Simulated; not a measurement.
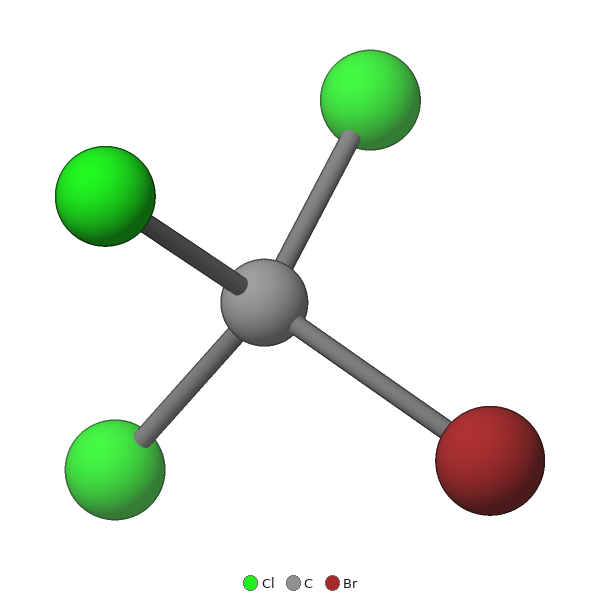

The picture shows the input geometry.

Input file:

```yaml
crystal:
  periodic: [false, false, false]
  atoms:
    - {symbol: Cl, position_ang: [0.197298, -0.509097, 1.684017]}
    - {symbol: C, position_ang: [-0.014565, -0.046239, 0.000244]}
    - {symbol: Cl, position_ang: [-1.685386, 0.428194, -0.278117]}
    - {symbol: Cl, position_ang: [0.398407, -1.400887, -1.043115]}
    - {symbol: Br, position_ang: [1.154145, 1.454428, -0.404328]}
basis:
  gaussian: {orbitals: "6-31G*"}
hamiltonian: {xc: {name: r2SCAN}}
md: {timestep: 0.5 fs, n_steps: 20, ensemble: nve, temperature: 700, initial_velocities: maxwell_boltzmann, seed: 499}
```

Command:

```sh
dft run in.yaml --threads 4 --pin off --events-out ev --progress --plain --max-ram 10444MiB
```

Result (its end):

```
mean field -108637.19635064 eV, -3992.3433289495 hartree, gradient 1.4e-5 eV, S^2 0.000000; 1 other end points of the search recorded, 0 dependent functions left out
the calculation of the forces begins
reference -108637.19635830 eV, -3992.3433292310 hartree; 46, 46 occupied and 61, 61 virtual orbitals, 1194 factors
md step    20: t =    10.00 fs  T =   549.5 K  F+E_penalty+E_count = -108637.19635064 eV  E_kin = 0.213070 eV  conserved = -108636.98328078 eV  (45 SCF iters)
Total energy: -108637.19635830 eV, -3992.3433292310 hartree
Atom 0 at     0.210031    -0.493486     1.733990 Å, force    -0.097806    -0.191316    -0.157665 eV/Å
Atom 1 at     0.002036    -0.048289     0.017303 Å, force    -0.584590    -0.039822     0.055162 eV/Å
Atom 2 at    -1.695871     0.456903    -0.289006 Å, force    -0.073234    -0.212052     0.174313 eV/Å
Atom 3 at     0.436251    -1.354529    -1.078840 Å, force    -0.084774    -0.752214     0.000368 eV/Å
Atom 4 at     1.133862     1.414506    -0.408382 Å, force     0.840403     1.195403    -0.072178 eV/Å
Dipole moment:     0.047130     0.009495    -0.012925 e Å
```

Self-consistency was reached.

Cost: the run behind this (5 atoms in its input) took 59 s on 4 threads of Arm Neoverse V1. The host was shared with other jobs. The program was a development build.
